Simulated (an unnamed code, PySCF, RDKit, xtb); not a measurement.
# Solving [BSiN2H4]+, step by step

Only the formula [BSiN2H4]+ is given (charge +1). Aim: find the structure of lowest free energy at 400 K, then its properties.

Plan: many cheap relaxations first (GFN2-xTB), then density-functional screening, relaxation at PBE0-D3(BJ)/def2-SVP, vibrations and a final energy. The numbers are computed, not measured.

7 further runs of the same task are left out: 7 set aside as unsound or not needed.

### 1 Candidates

A program enumerates the bonding patterns with one Lewis structure each (two rings at most, one unusual centre or charged pair), with their diastereomers. O–O, O–halogen and N–halogen bonds and N–N–N chains are not drawn. That gives 105 candidates, of which 3 could not be built in three dimensions.

c005 N1B2[SiH2][N@H+]12; c008 NB=[Si]=[NH2+]; c016 B[SiH2][N+]#N; c025 B1[N@]2[NH2+][Si@H]12; c026 BN[Si]#[NH+]; c046 B1=[SiH][NH2+]N1; c074 B1[NH2+]N=[SiH]1; c076 B1N=[NH+][SiH2]1; c088 [NH2+]=[Si]1BN1; c104 N=[NH+]B=[SiH2]; c122 [NH3+][Si]1=BN1; c129 [NH2+]=NB=[SiH2]; c140 [B+]=[Si](N)N; c142 [BH3-][N+]1=[Si]=[NH+]1; c145 B1N[SiH]=[NH+]1; c151 [NH+]#[Si]BN; c152 [SiH3]B1N=[NH+]1; c167 [NH3+][B-]1=[Si]=[NH+]1; c168 [BH3-][N+]1=[N+]=[SiH]1; c197 B[N@@H+]1N=[SiH]1; c198 NNB=[SiH+]; c230 B1N[NH+]=[SiH]1; c244 [NH3+][Si]1=NB1; c245 [NH3+][N+]1=[Si]=[BH-]1; c258 BN=[N+]=[SiH2]; c261 [SiH3]N1B=[NH+]1; c263 B#[Si][NH2+]N; c269 B=[SiH]N=[NH2+]; c284 B1[N@@H+]2N[Si@H]12; c296 [BH-]1=[Si]2[NH2+][N@H+]12; c302 N=[Si]1B[NH2+]1; c323 [BH-]1=[Si]=[NH+][NH2+]1; c335 B#[Si]N[NH3+]; c351 B=[N+]=N[SiH3]; c353 [NH+]1=[Si]2[NH2+][B@H-]12; c354 [NH3+][Si@@H]1B=N1; c361 B#[N+][SiH2]N; c366 [BH2-]1[NH+]=[Si]=[NH+]1; c372 B1=N[SiH2][NH2+]1; c390 [NH+]1=[N+]2[SiH2][B@H-]12; and 62 more.

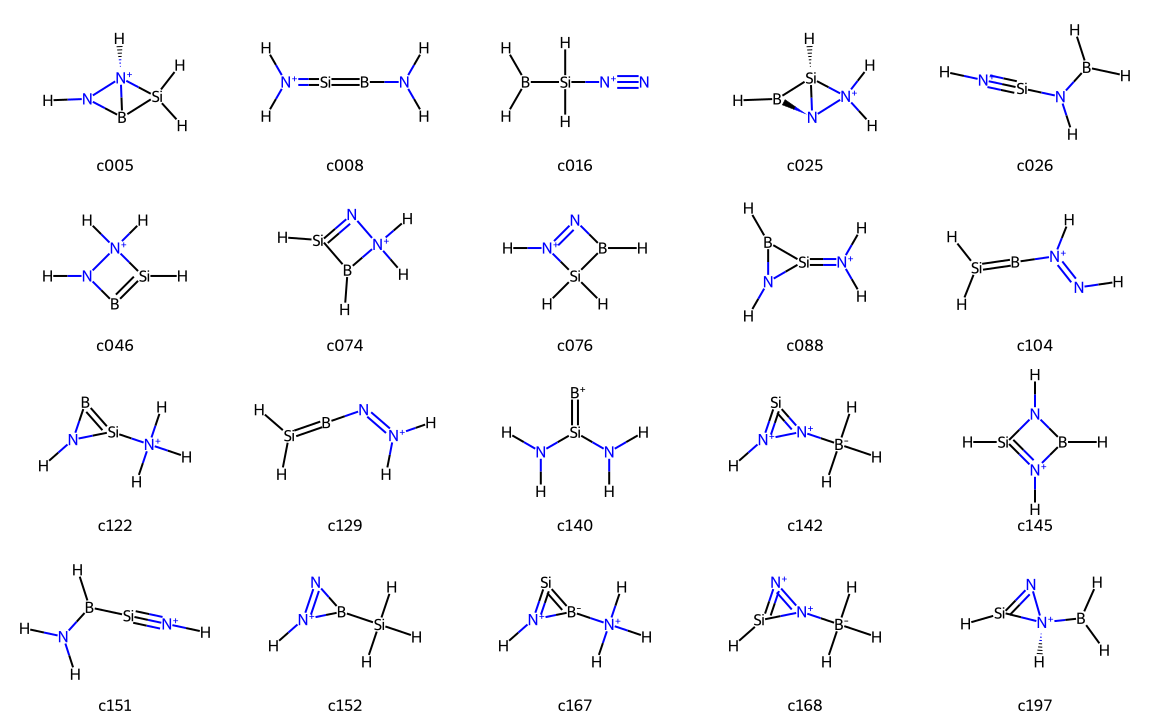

Structural formulas of the candidates (the first 20).

Candidates are built by distance geometry, with a force field where one applies, in up to four conformers (letters a to d). 6 starts with atoms placed at random are added, to find patterns that the rules miss.

### 2 Search with GFN2-xTB

All 122 starts are relaxed the same way. One of them, c641b (enumerated, embedded by distance geometry), in full:

Input file start.xyz:

```xyz
8
c641b
B     -1.184702     0.229879    -1.596781
N     -3.093164    -0.274469     0.783553
N     -0.277415    -0.292253    -0.502700
Si    -1.499449     0.532396     0.465870
H     -3.734921    -0.260589    -0.017776
H     -2.972671    -1.157285     1.227411
H     -1.117083     1.748597     1.144107
H      0.606803    -0.846926    -0.495326
```

Started as:

```
$ xtb start.xyz --gfn 2 --opt --chrg 1
```

Output (excerpt; [...] marks lines left out):

```text
* xtb version 6.7.1
[...]
          :  # basis functions                  26          :
[...]
          :  # electrons                        20          :
[...]
          :  Hamiltonian                  GFN2-xTB          :
[...]
          :  net charge                          1          :
          :  unpaired electrons                  0          :
[...]
   *** convergence criteria satisfied after 17 iterations ***
[...]
   *** GEOMETRY OPTIMIZATION CONVERGED AFTER 49 ITERATIONS ***
[...]
   *** convergence criteria satisfied after 3 iterations ***
[...]
         ::                     SUMMARY                     ::
         :::::::::::::::::::::::::::::::::::::::::::::::::::::
         :: total energy             -10.446909244710 Eh    ::
         :: gradient norm              0.000885561867 Eh/a0 ::
         :: HOMO-LUMO gap              3.884060065085 eV    ::
         ::.................................................::
         :: SCC energy               -10.619632344949 Eh    ::
         :: -> isotropic ES            0.128114734021 Eh    ::
         :: -> anisotropic ES         -0.015678028947 Eh    ::
         :: -> anisotropic XC          0.006720848316 Eh    ::
         :: -> dispersion             -0.003373299338 Eh    ::
         :: repulsion energy           0.172723100239 Eh    ::
         :: add. restraining           0.000000000000 Eh    ::
         :: total charge               1.000000000000 e     ::
         :::::::::::::::::::::::::::::::::::::::::::::::::::::
[...]
        10        2.0000           -0.6103564             -16.6086 (HOMO)
        11                         -0.4676198             -12.7246 (LUMO)
[...]
          | TOTAL ENERGY              -10.446909244710 Eh   |
          | GRADIENT NORM               0.000885561867 Eh/α |
          | HOMO-LUMO GAP               3.884060065085 eV   |
           -------------------------------------------------
[...]
```

### 3 Distinct minima at GFN2-xTB

120 of the 122 relaxations converged; 33 ended on a minimum already found. 87 distinct structures remain, the lowest 22 here:

| label | start | SMILES after | spin | energy (kcal/mol) | note |
| --- | --- | --- | --- | --- | --- |
| c372a | drawn | [NH2+]=BN=[SiH2] | singlet | 0.0 | bonds changed |
| c860a | drawn | B=N[SiH]=[NH2+] | singlet | 6.8 |  |
| c145a | drawn | [BH]1[NH][SiH][NH]1 ‡ | singlet | 19.7 |  |
| c353a | drawn | [BH]1[NH][Si][NH2]1 ‡ | singlet | 21.3 | bonds changed |
| c245a | drawn | [NH3][BH][N][Si] ‡ | singlet | 21.7 | bonds changed |
| c261a | drawn | N=B[NH+]=[SiH2] | singlet | 23.2 | bonds changed |
| c658a | drawn | NB[N+]#[SiH] | singlet | 26.1 |  |
| c151a | drawn | [NH+]#[Si]BN | singlet | 30.9 |  |
| c784a | drawn | N=B[SiH]=[NH2+] | singlet | 31.0 |  |
| c302a | drawn | [NH+]#[Si]BN | singlet | 31.0 | bonds changed |
| c244a | drawn | [BH][N][Si][NH3] ‡ | singlet | 35.1 | bonds changed |
| c748b | drawn | NB1[NH+]=[SiH]1 | singlet | 35.6 | bonds changed |
| c026a | drawn | BN[Si]#[NH+] | singlet | 39.1 |  |
| c802a | drawn | [NH]1[B]2[NH][SiH2]12 ‡ | singlet | 39.7 | bonds changed |
| c654a | drawn | BN=[Si]=[NH2+] | singlet | 40.5 |  |
| c808a | drawn | [NH2][B][NH][SiH] ‡ | singlet | 40.9 | bonds changed |
| c426a | drawn | [NH2+]=[Si]1BN1 | singlet | 41.3 | bonds changed |
| c946 | random and drawn | B=[NH+][SiH]=N | singlet | 41.8 |  |
| c076a | drawn and random | B=N[NH+]=[SiH2] | singlet | 46.2 | bonds changed |
| c518a | drawn | B=[NH+][SiH]=N | singlet | 50.5 |  |
| c672a | drawn | [BH]1[N][SiH][NH2]1 ‡ | singlet | 51.4 |  |
| c390a | drawn | [SiH2]=[N+]1BN1 | singlet | 54.2 | bonds changed |

‡ marks the bonded skeleton alone, with all bonds drawn single: no Lewis structure was assigned that passes a check against the bond lengths.

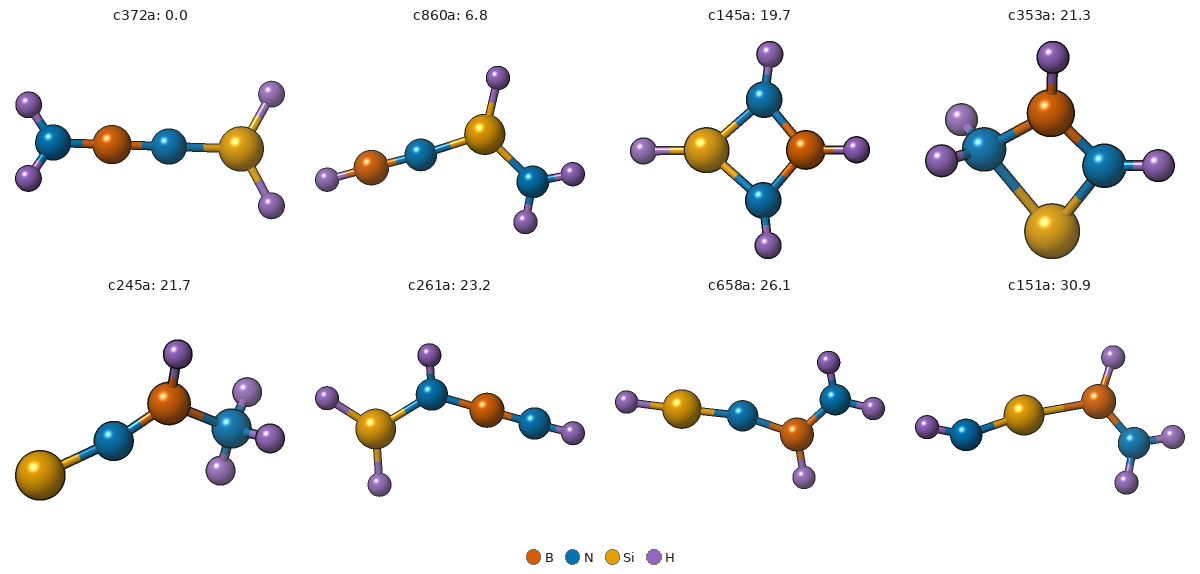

The 8 lowest minima that did not fall apart, with their GFN2-xTB energies in kcal/mol.

### 4 Single points on the low minima

A choice of the minima (the low ones first, few conformers of a pattern, up to a cap) and the lowest that fell apart get a single point at r2SCAN-D4/def2-SVP on the tight-binding geometry, and one at HF/STO-3G for comparison. The lowest singlets are also tried as triplets at the same geometry (label ending in t). The first, c372a:

Input file input.yaml:

```yaml
crystal:
  periodic: [false, false, false]
  atoms:
    - {symbol: B, position_ang: [-0.520270, -1.672811, 1.383565]}
    - {symbol: "N", position_ang: [-1.040147, -1.016088, 0.393808]}
    - {symbol: N, position_ang: [0.018152, -2.349363, 2.404674]}
    - {symbol: Si, position_ang: [-1.699215, -0.183655, -0.862273]}
    - {symbol: H, position_ang: [-2.669005, -0.860796, -1.700635]}
    - {symbol: H, position_ang: [-1.281767, 1.188007, -1.076189]}
    - {symbol: H, position_ang: [-0.213341, -3.306193, 2.629782]}
    - {symbol: H, position_ang: [0.706249, -1.959234, 3.032628]}
basis:
  gaussian: {orbitals: def2-SVP}
total_charge: 1
hamiltonian: {xc: r2scan, dispersion: d4}
scf: {lower_state_search: off}
output: {orbitals: {seedname: orbitals}}
```

Started as:

```
$ dft run input.yaml --threads 2 --pin off --max-ram 4350MiB --events-out events.jsonl --progress --plain --runs-dir runs
```

Output (excerpt; [...] marks lines left out):

```text
Warning: RAYON_NUM_THREADS=2 ignored (pool sized by the plan → 2); use --threads N
Functional definition: r2SCAN
  name "r2SCAN"
[...]
926 factors; their error is unknown
[...]
mean field -11585.11817600 eV, -425.7452402927 hartree, gradient 1.4e-6 eV, S^2 0.000000; 0 other end points of the search recorded, 0 dependent functions left out
reference -11585.11818632 eV, -425.7452406721 hartree; 18, 18 occupied and 62, 62 virtual orbitals, 926 factors
Total energy: -11585.14890094 eV, -425.7463694134 hartree
Checks for a lower state left out: stability, starts, cluster_reference, orbital_swaps, neighbouring_geometries, increment
```

It took 1.4 s on 2 threads of Intel Xeon Platinum 8259CL at 2.50GHz (Skylake/Cascade Lake), shared host.

Relative energies in kcal/mol, each column from its lowest structure that stays in one piece:

| label | SMILES | spin | GFN2-xTB | HF/STO-3G | r2SCAN-D4/def2-SVP |
| --- | --- | --- | --- | --- | --- |
| c353a | [BH]1[NH][Si][NH2]1 ‡ | singlet | 21.3 | 0.0 | 0.0 |
| c245a | [NH3][BH][N][Si] ‡ | singlet | 21.7 | 36.8 | 6.3 |
| c372a | [NH2+]=BN=[SiH2] | singlet | 0.0 | 53.6 | 7.9 |
| c860a | B=N[SiH]=[NH2+] | singlet | 6.8 | 54.3 | 9.9 |
| c145a | [BH]1[NH][SiH][NH]1 ‡ | singlet | 19.7 | 44.2 | 13.0 |
| c261a | N=B[NH+]=[SiH2] | singlet | 23.2 | 74.3 | 37.1 |
| c353at | [BH]1[NH][Si][NH2]1 ‡ | triplet | – | – | 54.2 |
| c658a | NB[N+]#[SiH] | singlet | 26.1 | 108.7 | 58.3 |
| c245at | [NH3][BH][N][Si] ‡ | triplet | – | – | 84.6 |
| c372at | [NH2+]=BN=[SiH2] | triplet | – | – | 96.8 |
| c335a | [B][Si][NH].[NH3] ‡ | singlet | 163.7 | 265.0 | 195.1 |

‡ marks the bonded skeleton alone, with all bonds drawn single: no Lewis structure was assigned that passes a check against the bond lengths.

### 5 A second chance for lost patterns

Some ordinary bonding patterns rearranged or fell apart under GFN2-xTB. Their starts are relaxed at r2SCAN-D4/def2-SVP instead (label ending in r). The first, c046ar:

Input file input.yaml:

```yaml
basis:
  gaussian:
    orbitals: def2-SVP
crystal:
  periodic: [false, false, false]
  atoms:
    - symbol: B
      position_ang: [-1.509211, -2.640778, 0.373740]
    - symbol: "N"
      position_ang: [-0.371267, -0.864625, 0.996689]
    - symbol: N
      position_ang: [0.025768, -2.091244, 0.405333]
    - symbol: Si
      position_ang: [-2.192711, -0.996868, 1.285769]
    - symbol: H
      position_ang: [-3.354487, -0.200362, 0.840073]
    - symbol: H
      position_ang: [0.059173, -0.759739, 1.893706]
    - symbol: H
      position_ang: [-0.203187, -0.091679, 0.363112]
    - symbol: H
      position_ang: [0.949820, -2.467588, 0.035012]
total_charge: 1
output:
  orbitals: {seedname: orbitals}
hamiltonian:
  xc: {name: r2SCAN}
  dispersion: d4
relax:
  f_tol: 0.01
scf:
  lower_state_search: off
```

Started as:

```
$ dft run input.yaml --threads 2 --pin off --max-ram 4350MiB --events-out events.jsonl --progress --plain --runs-dir runs
```

Output (excerpt; [...] marks lines left out):

```text
Warning: RAYON_NUM_THREADS=2 ignored (pool sized by the plan → 2); use --threads N
[...]
Functional definition: r2SCAN
  name "r2SCAN"
[...]
926 factors; their error is unknown
[...]
mean field -11577.80529863 eV, -425.4764970062 hartree, gradient 8.2e-6 eV, S^2 0.000000; 0 other end points of the search recorded, 0 dependent functions left out
[...]
reference -11577.80530816 eV, -425.4764973567 hartree; 18, 18 occupied and 62, 62 virtual orbitals, 926 factors
[...]
Atom 4 at    -3.570796    -0.716888     0.329777 Å, force     0.000091    -0.000242     0.000268 eV/Å
Atom 5 at     0.659964    -0.869110     1.876664 Å, force     0.000040    -0.000006     0.000334 eV/Å
Atom 6 at     0.330381     0.018573     0.437505 Å, force    -0.000073    -0.000343    -0.000349 eV/Å
Atom 7 at     0.544609    -2.578426    -0.182438 Å, force     0.000380    -0.000284    -0.000332 eV/Å
Dipole moment:     0.929747     0.212018    -0.176851 e Å
Checks for a lower state left out: stability, starts, cluster_reference, orbital_swaps, neighbouring_geometries, increment
```

It took 39 s on 2 threads of Intel Xeon Platinum 8259CL at 2.50GHz (Skylake/Cascade Lake), shared host.

Energies at r2SCAN-D4/def2-SVP after that relaxation, from the lowest structure of the screen (which was not relaxed at this level):

| label | SMILES | spin | energy (kcal/mol) |
| --- | --- | --- | --- |
| c046ar | [SiH][B]1[NH][NH2]1 ‡ | singlet | 105.1 |
| c074ar | B1[NH2+]N=[SiH]1 | singlet | 113.3 |
| c076ar | B1N=[NH+][SiH2]1 | singlet | 111.5 |

‡ marks the bonded skeleton alone, with all bonds drawn single: no Lewis structure was assigned that passes a check against the bond lengths.

### 6 Refinement at PBE0-D3(BJ)/def2-SVP

5 candidates are relaxed at PBE0-D3(BJ)/def2-SVP (chosen among the lowest in one piece). The first, c353a:

Input file input.yaml:

```yaml
crystal:
  periodic: [false, false, false]
  atoms:
    - symbol: B
      position_ang: [-0.973014, -1.579693, 1.410667]
    - symbol: N
      position_ang: [-2.076843, -1.322581, 0.600804]
    - symbol: N
      position_ang: [0.140528, -1.007392, 0.529493]
    - symbol: Si
      position_ang: [-1.300585, -0.544343, -0.767633]
    - symbol: H
      position_ang: [-3.050942, -1.529713, 0.770273]
    - symbol: H
      position_ang: [0.668399, -0.243918, 0.951762]
    - symbol: H
      position_ang: [0.838583, -1.690202, 0.234494]
    - symbol: H
      position_ang: [-0.869837, -2.075993, 2.452382]
basis:
  gaussian:
    orbitals: def2-SVP
total_charge: 1
hamiltonian:
  xc: {name: PBE0}
  dispersion: d3bj
scf:
  lower_state_search: "off"
relax:
  f_tol: 0.003
```

Started as:

```
$ dft run input.yaml --threads 2 --pin off --max-ram 4350MiB --events-out events.jsonl --progress --plain --runs-dir runs
```

Output (excerpt; [...] marks lines left out):

```text
Warning: RAYON_NUM_THREADS=2 ignored (pool sized by the plan → 2); use --threads N
[...]
Functional definition: PBE0
  name "PBE0"
[...]
871 factors; integrals over basis functions are off by at most 5.4e-4 eV
[...]
mean field -11580.79078781 eV, -425.5862117102 hartree, gradient 2.3e-6 eV, S^2 0.000000; 0 other end points of the search recorded, 0 dependent functions left out
[...]
Atom 4 at    -3.077241    -1.541040     0.784610 Å, force     0.000601    -0.000174    -0.000229 eV/Å
Atom 5 at     0.688706    -0.238491     0.954464 Å, force    -0.000044    -0.000431    -0.000230 eV/Å
Atom 6 at     0.861001    -1.692333     0.232886 Å, force    -0.000456    -0.000073    -0.000107 eV/Å
Atom 7 at    -0.866462    -2.081444     2.470108 Å, force    -0.000514     0.000708    -0.000211 eV/Å
Dipole moment:     0.277407    -0.006556     0.078501 e Å
Checks for a lower state left out: stability, starts, cluster_reference, orbital_swaps, neighbouring_geometries, increment
```

Wall time 11 s (2 threads of Intel Xeon Platinum 8259CL at 2.50GHz (Skylake/Cascade Lake), shared host).

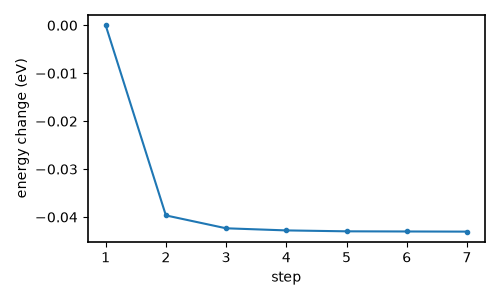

Energy along the run, all evaluated steps.

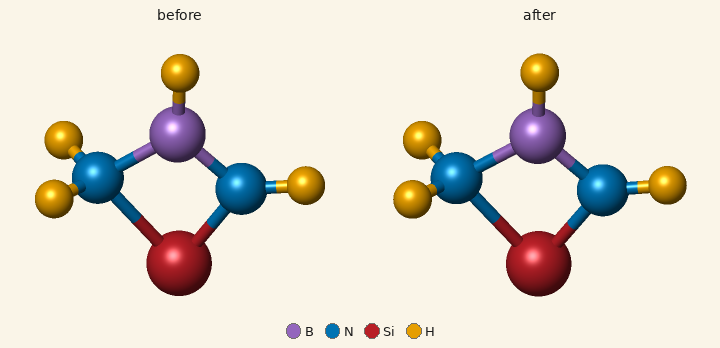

Before and after, at one scale.

After the run. Bond lengths: B1–N2 1.406 Å, B1–N3 1.540 Å, N2–Si4 1.753 Å, N3–Si4 1.999 Å, N2–H5 1.018 Å, N3–H6 1.027 Å, N3–H7 1.027 Å, B1–H8 1.196 Å. Some angles: B1–N2–Si4 99.0°, N2–B1–N3 101.5°, B1–N3–Si4 84.9°, N2–Si4–N3 74.6°, B1–N2–H5 127.6°, Si4–N2–H5 133.4°, N2–B1–H8 132.3°, N3–B1–H8 126.2°, B1–N3–H6 115.1°, B1–N3–H7 115.0°.

(Continued in part 2 of 3.)
